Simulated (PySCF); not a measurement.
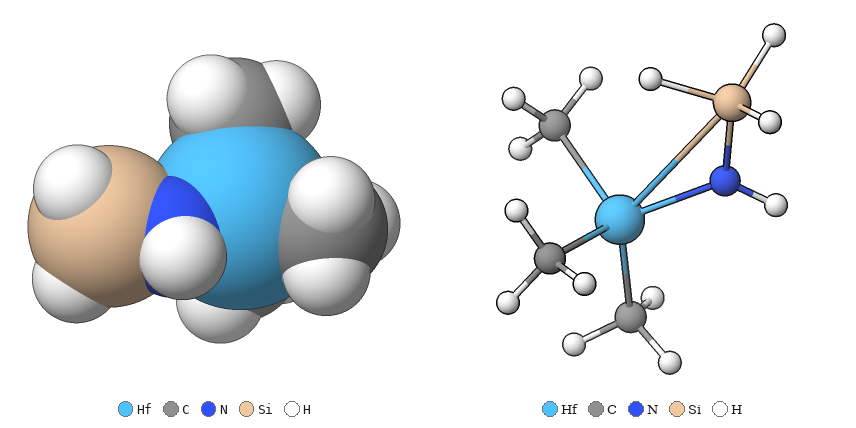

Two views of one molecule.

The species is neutral and a spin singlet. The computed structure is the end point of a PBE0-D3(BJ)/def2-SVP optimisation. No frequency run is at hand to confirm it as a minimum.

What does the picture show?

The molecule is C3H13HfNSi. Coordination, clear cases only: 3 C tetrahedral; 1 N trigonal planar.

Cost: the PBE0-D3(BJ)/def2-SVP geometry optimisation behind this (19 atoms in its input) needed 4 min of wall time on one thread of Arm Neoverse V1, with a peak memory of 0.77 GiB. The host was shared with other jobs, which can slow a run.
